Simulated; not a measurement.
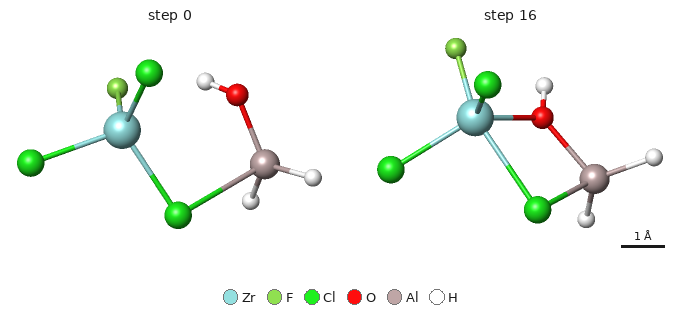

The structure of ZrAlH₃OCl₃F before (left) and after (right) a relaxation, at one scale.

Style: ball-and-stick. Shown at a tilt.

The run was meant to prepare an end point of a later path (reaction) calculation, from a guessed geometry; whether the relaxed structure still is that end point isn't judged here.

Method: RKS PBE/def2-SVP.

The input:
```yaml
crystal:
  periodic: [false, false, false]
  atoms:
    - { symbol: Zr, position_ang: [0.092505, 0.203021, -0.160185] }
    - { symbol: F, position_ang: [-0.030858, -0.171084, 1.748212] }
    - { symbol: Cl, position_ang: [2.285495, -0.273984, -0.808691] }
    - { symbol: Cl, position_ang: [-0.268308, 2.453594, -0.675981] }
    - { symbol: Cl, position_ang: [-1.253708, -1.300469, -1.467245] }
    - { symbol: O, position_ang: [-2.811116, 0.049576, 1.293623] }
    - { symbol: Al, position_ang: [-3.482072, -1.194521, 0.247376] }
    - { symbol: H, position_ang: [-3.345812, -2.729158, 0.673543] }
    - { symbol: H, position_ang: [-4.450955, -0.616534, -0.87418] }
    - { symbol: H, position_ang: [-2.146871, -0.158642, 1.997529] }
basis:
  gaussian: { orbitals: def2-SVP }
hamiltonian:
  xc: pbe
relax:
  f_tol: 0.03
  max_steps: 50
```

Command:
```bash
dft run input.yaml --threads 4 --pin off --max-ram 5120MiB --backend cpu --events-out ev --progress --plain --runs-dir out
```

**Summarise the run.**

The atom that moves furthest after the best rigid fit is F2 (1.11 Å). Largest moves by element: F 1.11 Å, Cl 1.08 Å, O 0.98 Å, H 0.58 Å, Zr 0.47 Å, Al 0.46 Å. Some distances before and after: Zr1–O6 3.251 → 2.132 Å, Cl5–Al7 2.814 → 2.320 Å, Zr1–H10 3.131 → 2.728 Å, Zr1–Cl5 2.404 → 2.648 Å. New bonds form, among them: Zr1–O6 (3.25 → 2.13 Å). Bond angles that change, for instance: F2–Zr1–Cl5 112.1° → 153.9°, Cl4–Zr1–Cl5 113.3° → 93.5°, F2–Zr1–Cl4 113.0° → 100.9°. Among other motions, torsion angles change about O6–Al7 by about 100°, Zr1–Cl5 by about 35°. Over 16 geometry steps the energy falls by 1.220 eV. Largest force component: 1.1 eV/Å at the start, 0.021 eV/Å at the end.

The PBE/def2-SVP relaxation behind this (10 atoms in its input) took 59 s on 4 threads of Arm Neoverse V1, with a peak memory of 0.25 GiB. The host was shared, so the time is rough. The program was a development build.
